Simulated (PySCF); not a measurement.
## Calculation, with input and output: C4H11ClO3Si

C4H11ClO3Si, computed with PBE0/def2-SVP (PySCF 2.14.0).

The run did not end well.

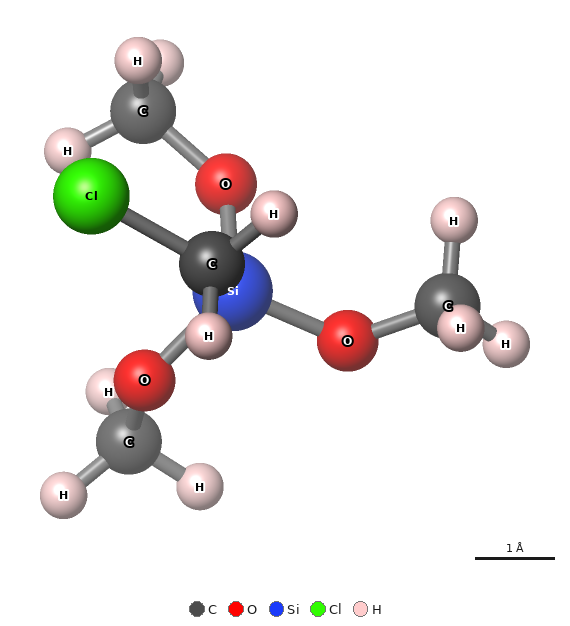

**Figure 1.** The structure as given in the input (ball-and-stick view, seen at a tilt).

Input
```
{"job": {"kind": "geom", "xc": "PBE0", "basis": "def2-SVP", "d3": "d3bj", "grid": 1, "maxiter": 40}, "charge": 0, "multiplicity": 1}
C      1.862297    -1.966943     0.289430
O      0.987167    -1.057519     0.909297
Si     0.139992     0.150577     0.250703
C     -0.552372     1.034532     1.799759
Cl    -1.806285     0.070529     2.618042
O     -1.027846    -0.265784    -0.802995
C     -2.152937    -1.092985    -0.625483
O      1.158696     1.082336    -0.596667
C      0.987177     2.406125    -1.033882
H      2.272969    -2.607711     1.069722
H      1.331041    -2.576769    -0.443983
H      2.668871    -1.432104    -0.212931
H     -1.023830     1.981294     1.543738
H      0.214939     1.223981     2.546099
H     -2.921538    -0.568861    -0.055776
H     -1.886326    -2.007805    -0.094543
H     -2.536054    -1.340824    -1.615925
H     -0.009027     2.548582    -1.452308
H      1.129876     3.099805    -0.202643
H      1.739216     2.598690    -1.799209
```

The first line tells a small driver script what to run in PySCF; the rest is the geometry in Å.

Hardware: 1 CPU thread, shared host.

Launch command:
```bash
OMP_NUM_THREADS=1 python <driver script> task.json out
```

What the run reported

| quantity | value |
| --- | --- |
| outcome | stopped at the time limit |
| wall time | 20 min |
| peak memory | 0.85 GiB |

What went wrong

The run was cut off by its time limit, so the output is incomplete.

Hardware: one thread of Intel Xeon at 2.5 GHz. The machine was shared with other jobs.
